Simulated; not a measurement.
# VSi2P4 monolayer: dipole of the cell against applied field, fitted and tested on a withheld row

System: VSi2P4 monolayer, 4 P, 2 Si and 1 V in the cell. Cell as run: a = 3.280, b = 3.280, c = 27.258 Å, angles 90.0, 90.0, 120.0°, 7 atoms. From the study “VSi2P4 monolayer in a perpendicular field”.

Method: plane-wave DFT, RPBE+U-D3(BJ), built-in PAW; response to a field along the normal, atoms held. Semilocal functionals give gaps that are too small, and excitons are not included. The outer anions sit over the metal atoms, one of several polytypes of such layers and not the lowest for every compound.

Computed values, one withheld:

```tsv
applied field (V/Å)	dipole of the cell (e·Å)
-0.05	-0.0289
0	0.0000
0.05	?
0.1	0.0578
0.2	0.1157
0.3	0.1735
```

Fit the rows given and predict the dipole of the cell at applied field = 0.05 V/Å.

**Law.** In a weak field the induced dipole is proportional to the field, so the points should lie on a straight line whose intercept is the permanent dipole. In symbols, p = c0 + c1 F, with dipole of the cell in e·Å.

**Fit.** Least squares on 5 rows: the means are 0.11 for F and 0.06362 for the value; the sums about the means are Sxx = 0.082 and Sxy = 0.047424. So c1 = Sxy/Sxx = 0.578341 and c0 = 0.06362 − c1 × 0.11 = 2.4390e-6.

```tsv
applied field (V/Å)	computed	fit	computed − fit
-0.05	-0.0289	-0.02891	0.00001
0	0.0000	0.00000	0.00000
0.1	0.0578	0.05784	-0.00004
0.2	0.1157	0.11567	0.00003
0.3	0.1735	0.17350	0.00000
```

The slope, 0.578 e Å²/V, is the response of the cell; times 14.40 eV Å it is a polarisability volume α of 8.33 Å³. Over the cell's area of 9.315 Å², 4πα/A = 11.2 Å, which in a slab model is d (1 − 1/ε).

**Prediction.** At applied field = 0.05 V/Å the law predicts 0.02892 e·Å. The computed value is 0.0289 e·Å, within one unit of its last digit of the prediction. The row lies between fitted rows, so this is an interpolation. The miss is of the size of the rounding of the printed values.

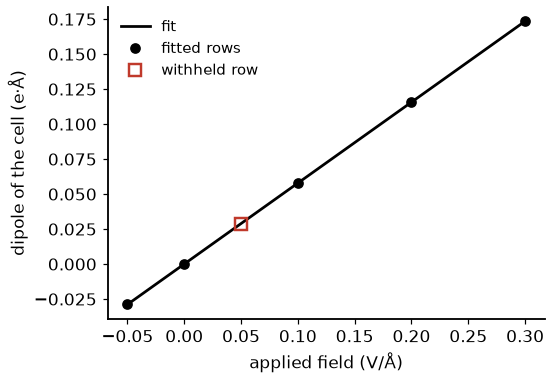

The rows, the fitted law and the withheld row.

Measured cost of this study's runs, whether or not they are used above (RPBE+U-D3(BJ), spin-polarised, VSi2P4, 7 atoms, k-mesh 18×18×1, cutoff 420 eV), all on 4 threads of Arm Neoverse N1, shared host:

| run | runs | wall time |
| --- | --- | --- |
| SCF, bands and DOS | 2 | 2.2 to 2.8 min each |
| SCF and bands | 4 | 1.7 to 2.1 min each |

[Logs are printed without paths, hosts, clocks, repeated set-up lines and the standing remarks that a program may print on its own settings, such as how far it seeks lower states.]

[Hosts, paths, dates, database ids (printed as entryN), source tags and the programs' standing remarks are cut or masked in the printed files.]

[Maps of the electrostatic potential energy from the program leave out the sawtooth potential of an applied field or a dipole correction, so their vacuum need not be flat; planar profiles and work functions include it.]
